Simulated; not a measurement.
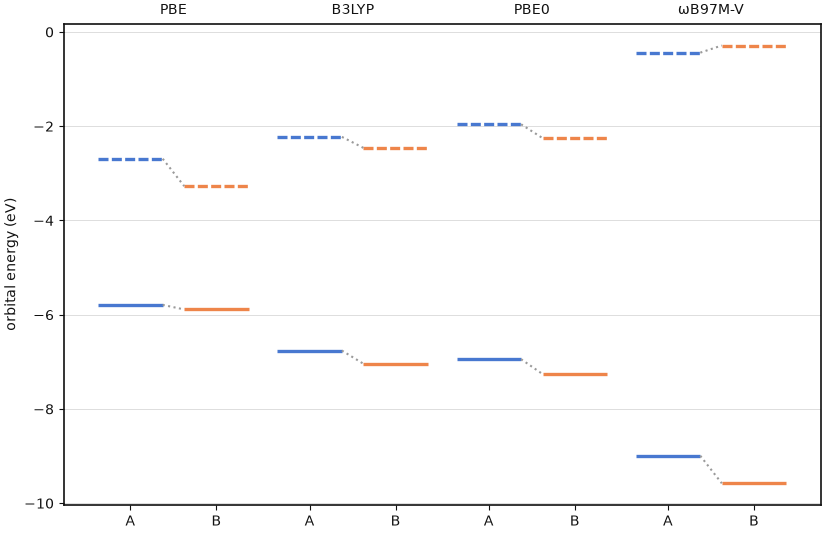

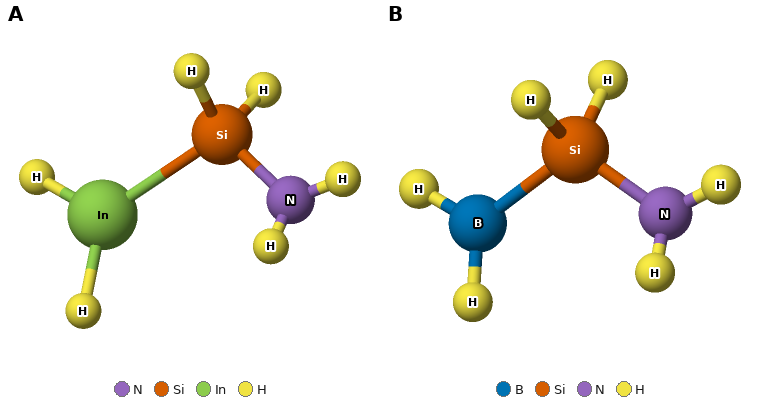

One change: A, InSiNH₆ (SMILES N[SiH2][InH2]), becomes B, BSiNH₆ (SMILES B[SiH2]N). InH₂ on Si is replaced by BH₂. HOMO (solid) and LUMO (dashed) computed in def2-TZVPP at PBE0-D4/def2-TZVP geometries, both minima by their frequencies, gas phase.

### What does the change do to HOMO and LUMO?

PBE: the HOMO falls by 0.10 eV, the LUMO falls by 0.58 eV, and the separation goes from 3.10 to 2.62 eV. B3LYP: the HOMO falls by 0.28 eV, the LUMO falls by 0.23 eV, and the separation goes from 4.53 to 4.58 eV. PBE0: the HOMO falls by 0.32 eV, the LUMO falls by 0.29 eV, and the separation goes from 4.98 to 5.01 eV. ωB97M-V: the HOMO falls by 0.58 eV, the LUMO rises by 0.15 eV, and the separation goes from 8.56 to 9.29 eV.

### Do the functionals agree on the effect?

Not on every direction; the HOMO shift lies between −0.58 and −0.10 eV and the LUMO shift between −0.58 and 0.15 eV, while the separations themselves differ by up to 6.7 eV between functionals.

Caveats: core potentials past krypton; spin-orbit coupling is left out, and with In it can shift these values.
